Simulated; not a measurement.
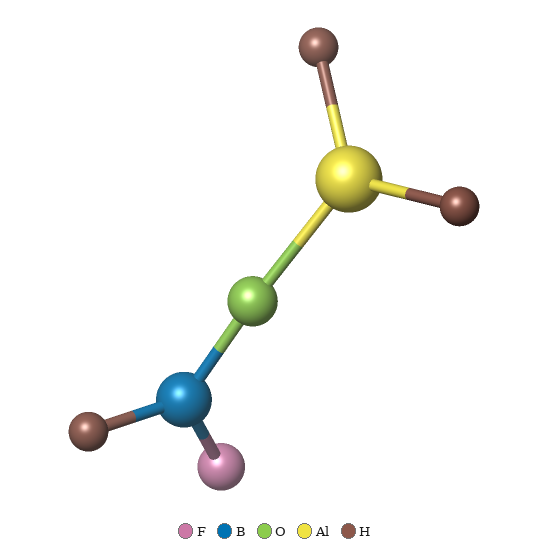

The geometry was computed by an optimisation with PBE0-D4/def2-TZVP. No frequency run is at hand to confirm it as a minimum. Level of theory: RKS PBE0-D4/def2-TZVPP.

Computed properties:

The species is AlBFH₃O.
- HOMO energy (Kohn–Sham orbital): −8.74 eV
- LUMO energy (Kohn–Sham orbital): −1.36 eV
- HOMO–LUMO gap: 7.38 eV
- dispersion correction: −8.0 kJ/mol

Run time: the PBE0-D4/def2-TZVPP run behind this (7 atoms in its input) took 4.5 s of wall time on 2 threads of AMD EPYC 7571. The host was shared, so the time is rough. The program was a development build.
